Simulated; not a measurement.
**C2H5GaO (SMILES C[CH2][Ga+][O-]): density, localisation and related maps**

Input

```
crystal:
  periodic: [false, false, false]
  atoms:
    - symbol: C
      position_ang: [-1.934901, 0.945207, 0.741084]
    - symbol: C
      position_ang: [-1.317216, 1.892017, -0.284290]
    - symbol: Ga
      position_ang: [0.202592, 2.908902, 0.370776]
    - symbol: O
      position_ang: [1.489855, 3.768888, 0.928848]
    - symbol: H
      position_ang: [-1.214996, 0.191127, 1.093307]
    - symbol: H
      position_ang: [-2.788044, 0.403291, 0.303288]
    - symbol: H
      position_ang: [-2.308300, 1.481681, 1.626371]
    - symbol: H
      position_ang: [-2.051100, 2.631729, -0.643679]
    - symbol: H
      position_ang: [-0.962775, 1.347000, -1.174374]
basis:
  gaussian:
    orbitals: def2-TZVPD
hamiltonian:
  xc: pbe0
output:
  forces: true
  orbitals: {seedname: orbitals}
```

Run with:

```sh
dft run input.yaml --threads 2 --pin off --max-ram 4350MiB --events-out events.jsonl --progress --plain --runs-dir runs
```

Geometry: PBE0-D3(BJ)/def2-SVP.

All numbers below come from an electronic-structure code, isolated molecule in a Gaussian basis; Kohn-Sham density functional theory, functional PBE0.

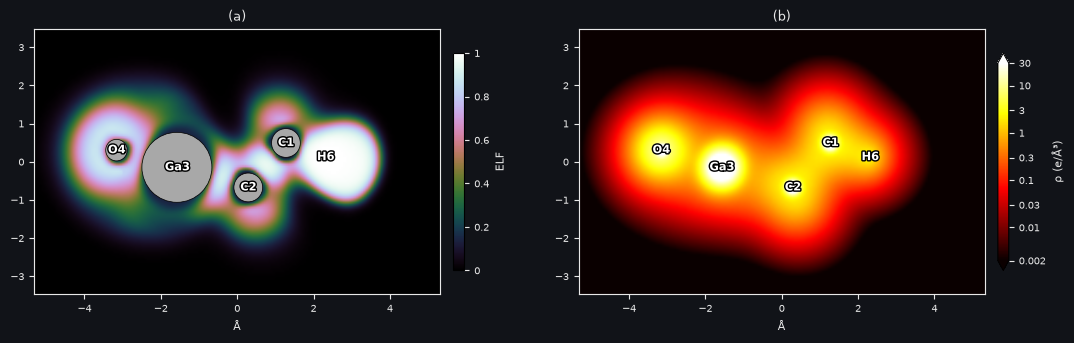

Figure 1. (a) electron localisation function; (b) total electron density on the plane of atoms C2, C1 and H6. Grey discs cover the atomic cores in the ELF map.

### Describe what can be read from this map.

The section cuts through C, Ga, O and H sites. C–C (1.53 Å): ρ at the midpoint is about 1.6 e/Å³; the ELF peaks at about 0.95 between the atoms (a shared electron pair). Ga–O (1.65 Å): ρ at the midpoint is about 1.3 e/Å³; the ELF peaks at about 0.75 in the valence shell of O, 0.5 Å from its nucleus, and is about 0.25 at the midpoint. C–Ga (1.94 Å): the density is about 0.83 e/Å³ at the midpoint; the ELF peaks at about 0.90 in the valence shell of C, 0.7 Å from its nucleus, and is about 0.60 at the midpoint. C–H (1.10 Å): ρ at the midpoint is about 1.9 e/Å³; the ELF climbs to about 1 towards the hydrogen, as it does in any bond to H: an ordinary covalent bond to hydrogen. The ELF also peaks beside O4, away from the bonds: lone-pair regions.

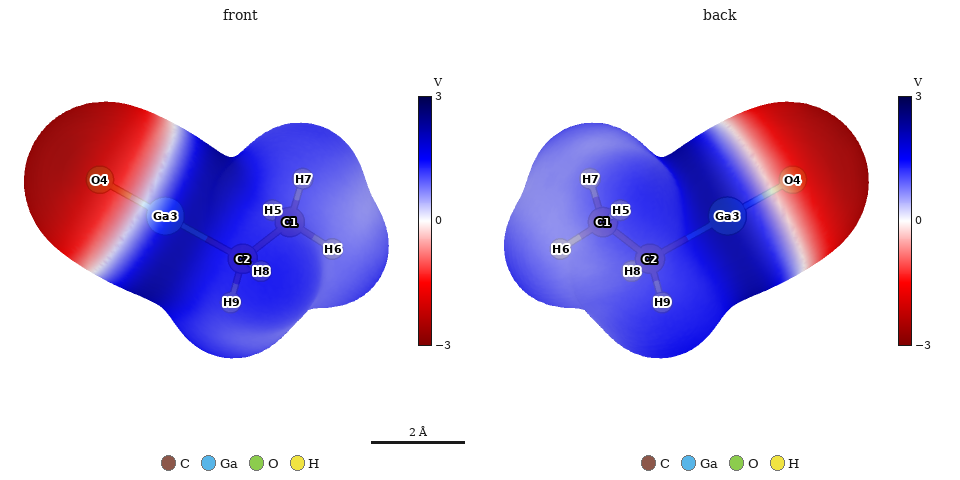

Figure 2. The electrostatic potential painted on the density surface at 0.002 e/bohr³, seen from the front and from behind; red is negative and blue positive.

### Describe the electrostatic potential map.

The most negative region (about −2.6 V, or −60 kcal/mol for a unit charge) lies over O4, the most positive (about +2.3 V, or +53 kcal/mol for a unit charge) over Ga3. O4 is a likely acceptor of a hydrogen bond.

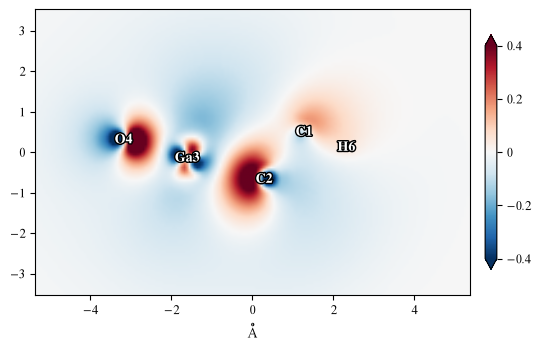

Figure 3. The LUMO on the plane of atoms C1, C2 and Ga3 (values in Å⁻³ᐟ²; the overall sign is arbitrary).

### Where does this orbital lie, and at what energy?

By Hirshfeld shares it lies mainly on Ga3 (about 50 %), C2 (about 15 %) and O4 (about 10 %). Its energy is −1.11 eV.

Cost: the run behind this (9 atoms in its input) took 6 s of wall time on 2 threads of Arm Neoverse V2. The host was shared with other jobs. The program was a development build.
